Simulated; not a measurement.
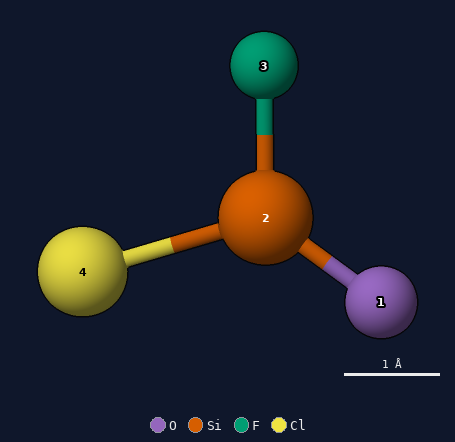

The input geometry (ball-and-stick view, seen at a tilt; atoms are numbered from 1 in the order of the input). Bond lengths as drawn: Cl–Si 2.03 Å, F–Si 1.60 Å and O–Si 1.52 Å.

## Single-point calculation of SiClOF

The run: single-point calculation of SiClOF. Method and program: CCSD(T)/def2-SVP, RHF.

The geometry was optimised with B3LYP/def2-SVP.

**The input**
```yaml
crystal:
  periodic: [false, false, false]
  atoms:
    - {symbol: O, position_ang: [1.375466, -0.957090, 0.393403]}
    - {symbol: Si, position_ang: [-0.049470, -0.473465, 0.173310]}
    - {symbol: F, position_ang: [-0.960731, 0.318235, 1.225184]}
    - {symbol: Cl, position_ang: [-1.191166, -0.686180, -1.486396]}
basis:
  gaussian:
    orbitals: def2-SVP
correlation:
  method: ccsd_t
  frozen_orbitals: {Cl: 5, F: 1, O: 1, Si: 5}
scf:
  omitted_lower_state_checks: [cluster_reference, increment]
```

Launched with:
```bash
dft run in.yaml --threads 1 --pin off --max-ram 3480MiB --events-out events.jsonl --progress --plain --runs-dir runs
```

**The program's output**
```
Functional definition: HF
  name "HF"
  exchange = exact_x
  correlation = 0
these checks for a lower state are left out or cut short: cluster_reference, increment
579 factors; integrals over basis functions are off by at most 7.2e-4 eV
mean field evaluation 1: about -25096.3446 eV, gradient 4.8e1 eV
mean field evaluation 2: about -25096.4140 eV, gradient 4.8e1 eV
mean field evaluation 4: about -25100.9368 eV, gradient 3.7e0 eV
mean field evaluation 8: about -25100.9823 eV, gradient 3.5e-1 eV
mean field evaluation 16: about -25100.9835 eV, gradient 1.4e-6 eV
mean field -25100.98349804 eV, -922.4441294954 hartree, gradient 1.4e-6 eV, S^2 0.000000; 0 other end points of the search recorded, 0 dependent functions left out
12 core orbitals not correlated: weight in the atoms' cores, before any rotation towards them, 1.000 or more for the frozen orbitals, at most 0.000 for the correlated occupied ones
reference -25100.98349804 eV, -922.4441294954 hartree; 12, 12 occupied and 40, 40 virtual orbitals, 579 factors
second order -16.18427700 eV of doubles, -0.00000000 eV of singles
cycle   1  -15.97102272 eV  change    2.1e-1 eV  update   1.2e-1
cycle   2  -16.38059285 eV  change   -4.1e-1 eV  update   4.3e-2
cycle   3  -16.50638051 eV  change   -1.3e-1 eV  update   2.2e-2
cycle   4  -16.50419762 eV  change    2.2e-3 eV  update   5.6e-3
cycle   5  -16.49855814 eV  change    5.6e-3 eV  update   2.1e-3
cycle   6  -16.49896849 eV  change   -4.1e-4 eV  update   7.2e-4
cycle   7  -16.49895294 eV  change    1.6e-5 eV  update   2.6e-4
cycle   8  -16.49885737 eV  change    9.6e-5 eV  update   9.8e-5
cycle   9  -16.49890550 eV  change   -4.8e-5 eV  update   3.1e-5
cycle  10  -16.49890703 eV  change   -1.5e-6 eV  update   9.4e-6
perturbative correction -0.41739472 eV, -0.0153389729 hartree
Total energy: -25117.89979979 eV, -923.0657921182 hartree
Checks for a lower state left out: cluster_reference, increment
```

**Summary**

```json
{"quantity": "outcome", "value": "converged"}
{"quantity": "total energy", "value": "−923.065792 hartree"}
{"quantity": "SCF energy", "value": "−922.444129 hartree"}
{"quantity": "MP2 energy", "value": "−923.038891 hartree"}
{"quantity": "CCSD energy", "value": "−923.050453 hartree"}
{"quantity": "correlation energy", "value": "−0.621663 hartree"}
{"quantity": "(T) correction", "value": "−0.015339 hartree"}
{"quantity": "basis functions", "value": "64"}
{"quantity": "T1 diagnostic", "value": "0.018"}
{"quantity": "SCF solution under orbital rotations", "value": "stable"}
{"quantity": "hardware", "value": "1 thread of Arm Neoverse V2, 24 GiB of memory available, shared host"}
{"quantity": "wall time", "value": "1.3 s"}
{"quantity": "peak memory", "value": "0.13 GiB"}
```
